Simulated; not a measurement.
# AlGe+ (triplet): trial inputs and their diagnosis

2 inputs are run for AlGe+ (triplet) as typed; the log has to tell whether the result can be used and what must change.

Computed with an electronic-structure code, Gaussian basis. Level: the settings change from run to run.

5 further runs of the same task are left out: 2 that didn't finish, 3 set aside as unsound or not needed.

## 1. The geometry

The geometry is a PBE0/def2-TZVP stationary point (not a proven minimum) of the parent state, kept for this charge and spin. No spin-orbit coupling is included. The filled d shell of Ge may be among the frozen orbitals whatever the setting's name suggests; the logs give the count.

2 atoms, charge 1, spin multiplicity 3.

Atoms are counted from 1 here; the program's logs count them from 0.

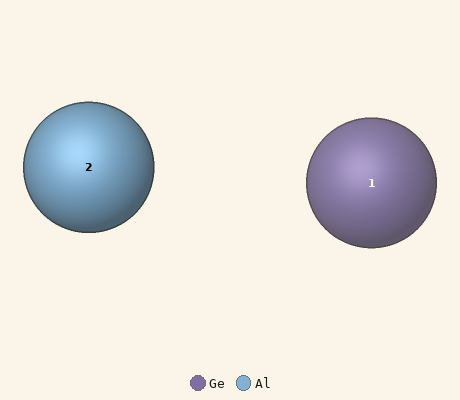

The structure; germanium purple, aluminium light blue; atoms are numbered from 1 in the order of the file.

As a file:

```
Ge    0.00000    0.00000    0.00000
Al    0.00000    0.00000    3.12990
```

## 2. Try 1

Contents of in.yaml:

```yaml
crystal:
  periodic: [false, false, false]
  atoms:
    - {symbol: Ge, position_ang: [0.000000, 0.000000, 0.000000]}
    - {symbol: Al, position_ang: [0.000000, 0.000000, 3.129900]}
basis:
  gaussian: {orbitals: cc-pVDZ}
total_charge: 1
magnetization: {spin_polarized: false, initial_magnetization: 2}
hamiltonian: {xc: {name: B3LYP}}
correlation: {method: sc_nevpt2, electrons: outside_noble_gas}
output: {forces: true}
```

The run is started by

```bash
$ dft run in.yaml --threads 1 --pin off --events-out ev --progress --plain --max-ram 2393MiB
```

Log:

```text
Error: this correlation method needs an active space: name one as the reference
```

Run time: 0.03 s. Hardware: 1 thread of Arm Neoverse V1, shared host.

What is wrong: The run was refused. This method needs an active space and has none. Cure: add an active_space block.

## 3. Try 2

Contents of in.yaml:

```yaml
crystal:
  periodic: [false, false, false]
  atoms:
    - {symbol: Ge, position_ang: [0.000000, 0.000000, 0.000000]}
    - {symbol: Al, position_ang: [0.000000, 0.000000, 3.129900]}
basis:
  gaussian: {orbitals: cc-pVDZ, point_charges: [{charge: -0.50, position_ang: [3.667, -0.927, -0.376]}]}
total_charge: 1
magnetization: {spin_polarized: false, initial_magnetization: 2}
correlation: {active_space: {window: {electrons: 4, orbitals: 4}, states: [{multiplicity: 3, weights: [1, 1]}], root: 2}}
```

The command is unchanged.

Log:

```text
Error: the active space averages no state 2, counted from zero
```

It took 0.03 s on 1 thread of Arm Neoverse V1, shared host.

**Diagnosis.** The run was refused. The root asked for lies beyond the states averaged. Fix: average more states or name a lower root.

## 4. Summary

```
try                level    ended                                               cause    time
  1  'sc_nevpt2'/cc-pVDZ  refused      this method needs an active space and has none  0.03 s
  2  CASSCF(4,4)/cc-pVDZ  refused  the root asked for lies beyond the states averaged  0.03 s
```

2 refused.
